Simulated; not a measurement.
Single-point calculation of NbCSeS

System: NbCSeS (slab, 4 atoms in the cell).
Method: DFT PBE+D3(BJ), scalar-relativistic, plane waves, PAW, spin-polarised.

Figures and captions count atoms from 1; the log counts them from 0 in places.

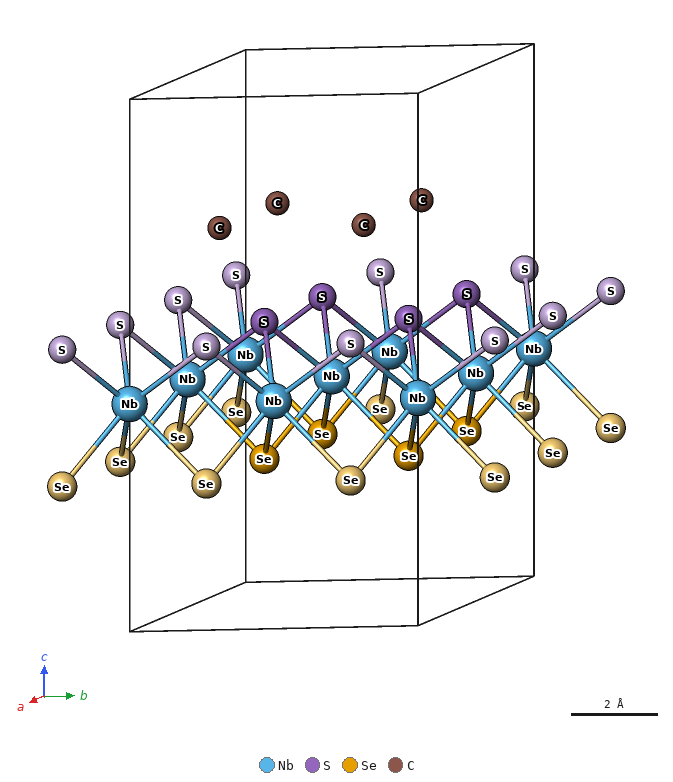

Fig. 1: The structure (ball-and-stick view of the 2 × 2 repeat of the cell, with the vacuum cut short, seen slightly off an axis; neighbours outside the cell are drawn fainter).

## Summary

```csv
quantity,value
outcome,converged
electrons treated,39
free energy,−11171.2949 eV
"work function, top face",5.81 eV
"work function, bottom face",5.56 eV
Fermi energy,−0.205 eV
gap on the k-point mesh,none (metallic)
net moment of the cell,1.74 μB
integrated absolute moment,1.88 μB
work function (upper face),5.81 eV
largest force (length of the vector),0.872 eV/Å
hardware,"1 thread of Intel Xeon (Sapphire Rapids), 64 GiB of memory available, shared host"
wall time,26 s
peak memory,0.6 GiB
```

## Input file
```yaml
crystal:
  lattice:
    - [3.3773692121, 0.0, 0.0]
    - [-1.688684606, 2.9248875357, 0.0]
    - [0.0, 0.0, 20.2427109261]
  atoms:
    - { symbol: Nb, position: [0.0, 0.0, 0.2833078999] }
    - { symbol: S, position: [0.3333333333, 0.6666666667, 0.3577935264] }
    - { symbol: Se, position: [0.3333333333, 0.6666666667, 0.1976019919] }
    - { symbol: C, position: [0.5555555556, 0.4444444444, 0.4748727066], spin: 2.0 }
basis:
  ecutwfc: 420
kpoints:
  mp_grid: { grid: [9, 9, 1] }
hamiltonian:
  xc: pbe
  dispersion: d3bj
scf:
  occupations: { method: gaussian, width: 0.1 }
output:
  forces: true
  eigenvalues: true
  populations: true
magnetization:
  spin_polarized: true
efield:
  axis: 3
  dipole_correction: true
  ramp_width: 0.04
```

Command:
```bash
dft run input.yaml --threads 1 --pin off --max-ram 3072MiB --backend cpu --events-out ev --progress --plain --runs-dir out
```

## What the program printed
```
Engine: dft, x86_64-unknown-linux-gnu
Pseudopotentials: kind: paw
Pseudopotential: Nb, paw, valence charge 13, recommended cutoff 420 eV (normal), Nb.paw
Pseudopotential: S, paw, valence charge 6, recommended cutoff 420 eV (normal), S.paw
Pseudopotential: Se, paw, valence charge 16, recommended cutoff 420 eV (normal), Se.paw
Pseudopotential: C, paw, valence charge 4, recommended cutoff 420 eV (normal), C.paw
Functional definition: PBE
  parameter kappa = 0.804
  parameter beta = 0.06672455060314922
  exchange = pbe_x(kappa = kappa, mu = beta*pi^2/3)
  correlation = pbe_c(beta = beta)
Crystal: 4 atoms, lattice volume = 199.966 Å³
Basis set: ecut = 420 eV, 3919 PW (Γ), exchange–correlation on 48×48×288 points (8 copies of the dense FFT grid, shifted against one another)
Bands: 25, of which v1, the nominal top of the filled ones, is band 20 counted from 1 (19 counted from 0)
Symmetry: 2 space group operations
k-points: 25 of 81 (time reversal used)
Non-local potential: Nb, projectors of the file, l = 0: 3, l = 1: 2, l = 2: 2, l = 3: 1
Non-local potential: S, projectors of the file, l = 0: 2, l = 1: 2, l = 2: 2
Non-local potential: Se, projectors of the file, l = 0: 2, l = 1: 2, l = 2: 3, l = 3: 1
Non-local potential: C, projectors of the file, l = 0: 2, l = 1: 2, l = 2: 1
PAW form: soft (Blöchl's): semilocal exchange-correlation on the pseudo side does not see the compensation charge
PAW one-centre angular grid: Nb, 590 points (default); XC on 64 Gauss nodes
PAW one-centre angular grid: S, 110 points (default); XC on 64 Gauss nodes
PAW one-centre angular grid: Se, 590 points (default); XC on 64 Gauss nodes
PAW one-centre angular grid: C, 110 points (default); XC on 64 Gauss nodes
Starting moments: Σ|m| = 2 μB on 1 of 4 sites
Initial wavefunctions: pseudopotential atomic-orbital guess
Functional: x = pbe(κ = 0.804, μ = 0.2195149727645171), c = pbe(β = 0.06672455060314922)
SCF iter   1: F=—  HF=-11172.587844 eV  |F-HF|=—  |Δ(HF+E_count)|=         —  Δρ=2.03e-2 (↑2.03e-2 ↓1.98e-2)  dr2=5.31e0  dr2_m=1.59e-2  M=1.810 μB ∫|m|=1.896 μB  β_m=1.00  ethr=3.10e-3  p=0.000 e·Å  D=4.46e-6 V/Å  ΔV_dip=-0.00 eV  dr2_dipole=7.19e-3  V_vac-E_F(+/−)=6.01/6.01 eV  ⟨swp⟩=8.3  Hψ=6409  notcnv=0
Mixer restart at iter 1: flushing history
efield: sawtooth ramp at fractional position 0.8162 (placed from the atoms, in the widest stretch of the axis that holds none; the zero of the levels goes with the place), width 0.0400; the density the first Hamiltonian is built on has a dipole p = 0.000 e·Å; the dipole correction subtracts the counter field D = 4.46e-6 V/Å, which shifts the + side's vacuum level by -0.00 eV against the − side's; the planar-averaged density in the ramp window peaks in size at 9.1e-6 e/Å³
preconditioner: auto → LDOS  [metal: Δε(μ)=0.007 eV  Ē_g=7.928 eV  σ=0.100 eV  W_gap=0.04  n_scr=12 (ndim 8)  ℏωp=12.0 eV  f_vac=0.561  D(μ)=3.87/eV (n_scr^D=12)]
spin=Collinear: LDOS preconditioning applied to the charge; magnetization (m = ρ↑ − ρ↓) channel mixes plain (no charge-response kernel on spin).
SCF iter   2: F=—  HF=-11171.698192 eV  |F-HF|=—  |Δ(HF+E_count)|=   8.90e-1  Δρ=1.28e-2 (↑1.28e-2 ↓1.25e-2)  dr2=1.95e0  dr2_m=4.81e-3  M=1.757 μB ∫|m|=1.869 μB  β_m=0.50  ethr=3.10e-3  p=-0.009 e·Å  D=-8.25e-3 V/Å  ΔV_dip=0.17 eV  dr2_dipole=2.62e-3  V_vac-E_F(+/−)=6.00/5.83 eV  ⟨swp⟩=2.1  Hψ=2243  notcnv=0  defer=38
density mixer auto → msr1: a metal under ldos (density of states about μ 1.33 of a free-electron gas's, 12 screened modes)
SCF iter   3: F=—  HF=-11171.278854 eV  |F-HF|=—  |Δ(HF+E_count)|=   4.19e-1  Δρ=3.93e-3 (↑3.93e-3 ↓3.90e-3)  dr2=7.16e-2  dr2_m=3.12e-3  M=1.694 μB ∫|m|=1.843 μB  β_m=0.67  ethr=3.10e-3  p=-0.015 e·Å  D=-1.37e-2 V/Å  ΔV_dip=0.28 eV  dr2_dipole=1.40e-3  V_vac-E_F(+/−)=5.94/5.66 eV  ⟨swp⟩=2.7  Hψ=2255  notcnv=0  defer=39
SCF iter   4: F=—  HF=-11171.295696 eV  |F-HF|=—  |Δ(HF+E_count)|=   1.68e-2  Δρ=1.68e-3 (↑1.68e-3 ↓1.48e-3)  dr2=3.33e-2  dr2_m=1.29e-3  M=1.737 μB ∫|m|=1.878 μB  β_m=0.68  ethr=1.83e-4  p=-0.020 e·Å  D=-1.83e-2 V/Å  ΔV_dip=0.37 eV  dr2_dipole=2.47e-4  V_vac-E_F(+/−)=5.87/5.50 eV  ⟨swp⟩=2.6  Hψ=2581  notcnv=0  defer=35
SCF iter   5: F=—  HF=-11171.294016 eV  |F-HF|=—  |Δ(HF+E_count)|=   1.68e-3  Δρ=8.25e-4 (↑8.25e-4 ↓5.01e-4)  dr2=2.20e-3  dr2_m=4.99e-4  M=1.732 μB ∫|m|=1.873 μB  β_m=0.84  ethr=8.54e-5  p=-0.016 e·Å  D=-1.43e-2 V/Å  ΔV_dip=0.29 eV  dr2_dipole=2.34e-4  V_vac-E_F(+/−)=5.85/5.56 eV  ⟨swp⟩=2.0  Hψ=1432  notcnv=0  defer=35
SCF iter   6: F=—  HF=-11171.294958 eV  |F-HF|=—  |Δ(HF+E_count)|=   9.42e-4  Δρ=3.78e-4 (↑3.78e-4 ↓1.72e-4)  dr2=4.52e-4  dr2_m=6.83e-5  M=1.733 μB ∫|m|=1.873 μB  β_m=0.87  ethr=5.63e-6  p=-0.015 e·Å  D=-1.36e-2 V/Å  ΔV_dip=0.28 eV  dr2_dipole=2.77e-6  V_vac-E_F(+/−)=5.83/5.55 eV  ⟨swp⟩=2.0  Hψ=1940  notcnv=0  defer=35
SCF iter   7: F=—  HF=-11171.294935 eV  |F-HF|=—  |Δ(HF+E_count)|=   2.29e-5  Δρ=1.13e-4 (↑1.13e-4 ↓6.01e-5)  dr2=5.84e-5  dr2_m=8.20e-6  M=1.737 μB ∫|m|=1.875 μB  β_m=0.84  ethr=1.16e-6  p=-0.014 e·Å  D=-1.28e-2 V/Å  ΔV_dip=0.26 eV  dr2_dipole=3.65e-6  V_vac-E_F(+/−)=5.82/5.57 eV  ⟨swp⟩=2.0  Hψ=2009  notcnv=0  defer=35
SCF iter   8: F=—  HF=-11171.294933 eV  |F-HF|=—  |Δ(HF+E_count)|=   1.19e-6  Δρ=3.80e-5 (↑3.80e-5 ↓3.04e-5)  dr2=1.07e-5  dr2_m=1.21e-6  M=1.738 μB ∫|m|=1.875 μB  β_m=0.83  ethr=1.50e-7  p=-0.014 e·Å  D=-1.30e-2 V/Å  ΔV_dip=0.26 eV  dr2_dipole=4.53e-6  V_vac-E_F(+/−)=5.82/5.56 eV  ⟨swp⟩=2.2  Hψ=1923  notcnv=0  defer=35
SCF iter   9: F=—  HF=-11171.294935 eV  |F-HF|=—  |Δ(HF+E_count)|=   1.91e-6  Δρ=2.23e-5 (↑2.23e-5 ↓1.28e-5)  dr2=1.79e-6  dr2_m=4.63e-7  M=1.739 μB ∫|m|=1.876 μB  β_m=0.91  ethr=2.74e-8  p=-0.014 e·Å  D=-1.28e-2 V/Å  ΔV_dip=0.26 eV  dr2_dipole=5.03e-7  V_vac-E_F(+/−)=5.82/5.56 eV  ⟨swp⟩=2.2  Hψ=1876  notcnv=0  defer=35
SCF iter  10: F=—  HF=-11171.294936 eV  |F-HF|=—  |Δ(HF+E_count)|=   1.13e-6  Δρ=8.18e-6 (↑8.05e-6 ↓8.18e-6)  dr2=2.83e-7  dr2_m=7.84e-8  M=1.740 μB ∫|m|=1.876 μB  β_m=0.87  ethr=4.59e-9  p=-0.014 e·Å  D=-1.27e-2 V/Å  ΔV_dip=0.26 eV  dr2_dipole=1.72e-8  V_vac-E_F(+/−)=5.81/5.56 eV  ⟨swp⟩=2.0  Hψ=1931  notcnv=0  defer=35
SCF iter  11: F=—  HF=-11171.294937 eV  |F-HF|=—  |Δ(HF+E_count)|=   1.08e-7  Δρ=4.13e-6 (↑3.82e-6 ↓4.13e-6)  dr2=1.43e-8  dr2_m=2.63e-8  M=1.741 μB ∫|m|=1.876 μB  β_m=0.93  ethr=7.24e-10  p=-0.014 e·Å  D=-1.27e-2 V/Å  ΔV_dip=0.26 eV  dr2_dipole=2.62e-9  V_vac-E_F(+/−)=5.81/5.56 eV  ⟨swp⟩=2.0  Hψ=1930  notcnv=0  defer=35
SCF iter  12: F=—  HF=-11171.294937 eV  |F-HF|=—  |Δ(HF+E_count)|=   8.49e-8  Δρ=2.03e-6 (↑2.03e-6 ↓1.89e-6)  dr2=2.64e-8  dr2_m=5.52e-9  M=1.741 μB ∫|m|=1.877 μB  β_m=0.97  ethr=3.67e-11  p=-0.014 e·Å  D=-1.27e-2 V/Å  ΔV_dip=0.26 eV  dr2_dipole=1.02e-8  V_vac-E_F(+/−)=5.81/5.56 eV  ⟨swp⟩=7.0  Hψ=5523  notcnv=0
SCF iter  13: F=-11171.294937 eV  HF=-11171.294937 eV  |F-HF|=6.26e-10  |Δ(HF+E_count)|=   1.91e-8  Δρ=7.53e-7 (↑7.53e-7 ↓5.24e-7)  dr2=1.18e-9  dr2_m=5.57e-10  M=1.741 μB ∫|m|=1.877 μB  ethr=3.67e-11  p=-0.014 e·Å  D=-1.27e-2 V/Å  ΔV_dip=0.26 eV  dr2_dipole=2.30e-12  V_vac-E_F(+/−)=5.81/5.56 eV  ⟨swp⟩=3.8  Hψ=3550  notcnv=0
SCF 1 converged in 13 iterations: F = -11171.294937 eV  dr2 = 1.18e-9
  greatest PAW one-centre occupation: 1.000 electrons in one spin orbital (limit 2), on the Se atom at site 2 (counted from 0), in its partial waves of l = 2
```

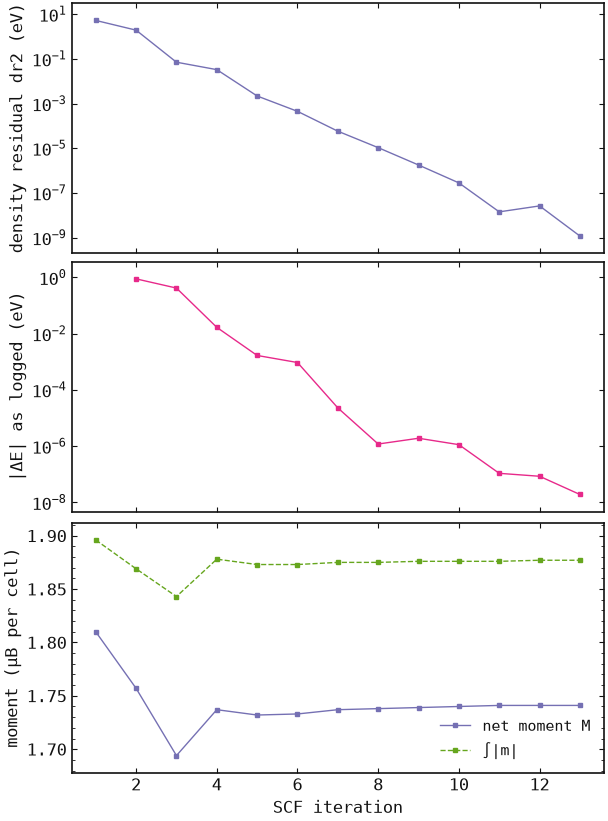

Fig. 2: Convergence of the self-consistent field: density residual dr2, size of the energy change and magnetic moment against the SCF iteration. The residual falls almost steadily, with no more than small rises. The net moment goes from 1.8 to 1.7 μB per cell.

```
SCF converged after 13 iterations
Magnetization: 1.7413 μB (20.3706 up, 18.6294 down)
Absolute magnetization: 1.8779 μB (∫|ρ↑−ρ↓|, with the PAW one-centre terms)
Spin contamination: 0.1083 ħ² per cell (⟨S²⟩ above its minimum at these occupations)
Per-site moments (μB) at R_I (Å): [(0.030272778041618223, 1.016763660955334), (-0.03924414672714142, 1.016763660955334), (0.0021455236710216487, 1.076629324711468), (1.3764345144600312, 1.1150303092962863)]
Free energy (F): -11171.294937 eV
Harris-Foulkes:  -11171.294937 eV  (|F-HF|=6.26e-10)
Internal energy: -11171.274891 eV  (E = F + TS)
E sigma→0 (E₀):  -11171.284914 eV
Entropy (-TS):   -0.020045 eV (-5.011 meV/atom)
Fermi energy:    -0.204514 eV
Dipole field:    D = -0.012660 V/Å  (p = -0.013991 e·Å, saw-weighted, corrected)
Work function:   Φ+ = 5.8136 eV   Φ− = 5.5573 eV
Levels:          The Fermi level and band energies are counted from a zero that moves with the ramp; work functions are not
--- Per-component energies (eV) ---
  E_band       = -876.914513
  E_kinetic    = 691.915124
  E_local      = -26634.998351  (includes V_loc(G=0)·N_el)
  E_nonlocal   = -419.162420
  E_hartree    = 12917.156683
  E_xc         = -419.958364
  E_vxc        = -451.313845  (∫ρ·V_xc dr)
  E_paw        = -5681.818908  (= ΣΔE_a)
  E_vpaw       = 102.903241  (= ΣTr[D̂ρ^β])
  E_aug_tail   = -0.000579  (compensation charges beyond the density's cutoff)
  E_efield     = 0.000089  (sawtooth field / dipole correction)
  E_vefield    = -0.569374  (∫n·V_field dr)
  E_ewald      = 8376.766900
  E_disp       = -1.175065  (pairwise vdW)
  E_smearing   = -0.020045  (= −TS)
  E_closure    = 0.000000  (closes the sum)
  Σ components = -11171.294937   (vs F -11171.294937, Δ=0.00e0)
--- Forces (eV/Å), atoms counted from 1 ---
  atom   1  Nb    -0.12361538     0.07136937     0.00197674
  atom   2  S      0.45168926    -0.26078291     0.65731207
  atom   3  Se     0.03138101    -0.01811783     0.10743894
  atom   4  C     -0.35946517     0.20753731    -0.76671612
  max |Σ_I F_I| component: 1.16e-5 eV/Å
--- Band table (eV; the first three rows and the last of 50) ---
  k-point 0 ↑: bands = ["-55.1112", "-47.2063", "-47.2063", "-47.1780", "-47.1756", "-47.1646", "-31.2391", "-31.0673", "-31.0667", "-14.0230", "-12.9416", "-9.9214", "-5.3453", "-2.6989", "-2.6656", "-2.2018", "-1.0742", "-1.0736", "-0.6119", "0.3756", "0.4222", "1.2381", "2.7099", "2.7629", "2.9571"]
  k-point 1 ↑: bands = ["-55.1077", "-47.2063", "-47.2059", "-47.1781", "-47.1756", "-47.1644", "-31.2306", "-31.1071", "-31.0757", "-13.8765", "-12.8765", "-9.8386", "-5.1743", "-3.1098", "-2.6357", "-2.3139", "-1.3158", "-1.2332", "-0.5525", "0.0750", "0.2979", "1.0286", "2.5078", "2.7654", "2.8787"]
  k-point 2 ↑: bands = ["-55.0988", "-47.2062", "-47.2050", "-47.1783", "-47.1758", "-47.1640", "-31.2128", "-31.2029", "-31.0981", "-13.4867", "-12.6973", "-9.6170", "-4.8126", "-3.8508", "-2.9636", "-2.6417", "-1.6819", "-1.3825", "-0.7448", "-0.4519", "-0.0005", "0.5929", "2.3150", "2.5357", "3.1923"]
  k-point 24 ↓: bands = ["-55.0578", "-47.2070", "-47.2043", "-47.1779", "-47.1751", "-47.1614", "-31.3607", "-31.1373", "-31.1145", "-12.7082", "-12.2262", "-6.9226", "-5.3457", "-4.3811", "-4.0220", "-3.0540", "-1.9908", "-1.0744", "-0.6165", "0.5688", "1.6214", "2.3385", "2.6601", "2.9793", "3.9041"]
--- Löwdin populations: 4 sites ---
  site symbol       q [e]    m [muB]
     0     Nb     12.6750     0.0456
     1      S      6.0231    -0.0743
     2     Se     16.0766     0.0083
     3      C      4.0471     1.7544
  spilling = 0.004570 (of n_electrons = 39.000000)
```

## File populations.tsv
```
# site	symbol	l	j	q_up	q_dn
# orbitals = lowdin
# n_electrons = 39.000000
# spilling = 0.004570
0	Nb	0_4S	-	0.975072	0.975133
0	Nb	0_5S	-	0.272900	0.271847
0	Nb	1_4P	-	2.995844	2.996284
0	Nb	2_4D	-	2.116496	2.071461
1	S	0_3S	-	0.862315	0.855466
1	S	1_3P	-	2.112072	2.193267
2	Se	0_4S	-	0.904252	0.903786
2	Se	1_4P	-	2.138286	2.130474
2	Se	2_3D	-	4.999881	4.999879
3	C	0_2S	-	0.993152	0.979353
3	C	1_2P	-	1.907592	0.166977
```

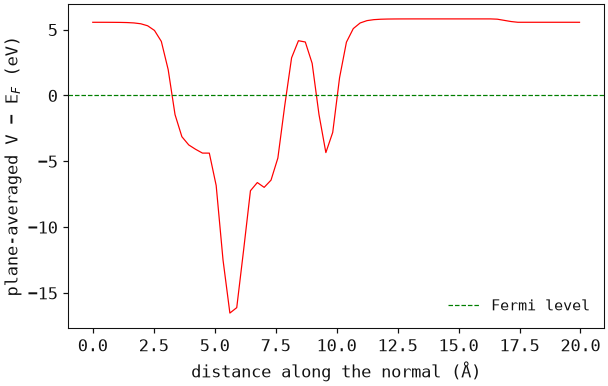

Fig. 3: Plane average of the electrostatic potential energy of an electron across the cell, from the Fermi level. The vacuum level lies 5.81 eV above the Fermi level on the upper side and 5.56 eV on the lower.

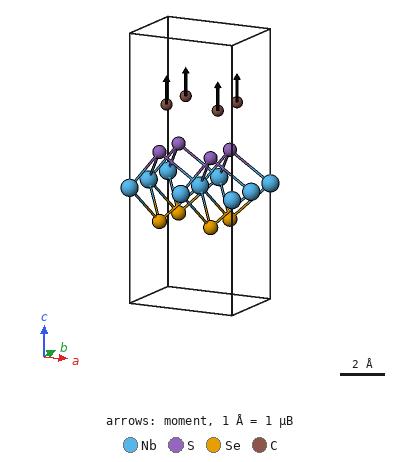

Fig. 4: Magnetic moments of the sites as black arrows (ball-and-stick view of the 2 × 2 repeat of the cell, with the vacuum cut short, seen slightly off an axis); small moments hardly show. The run is collinear, so the axis drawn is arbitrary. Site moments: C4 (1.38 μB). They are counted near the atoms and needn't add up to the moment of the cell. Atoms are counted from 1 in the order of the input.

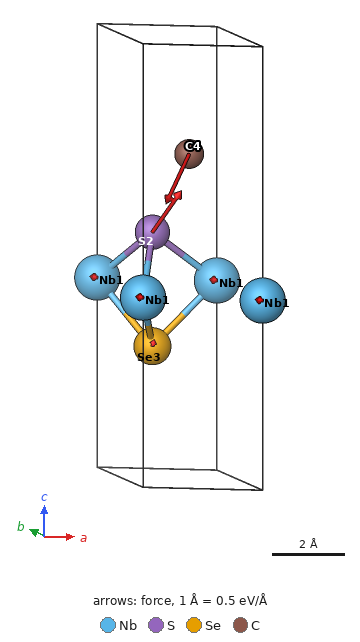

Fig. 5: Forces on the atoms as red arrows (ball-and-stick view of the cell of the calculation, with the vacuum cut short, seen slightly off an axis; atoms are numbered from 1 in the order of the input). The largest act on C4 (0.87 eV/Å); S2 (0.84 eV/Å). The geometry is not a stationary point of this energy.
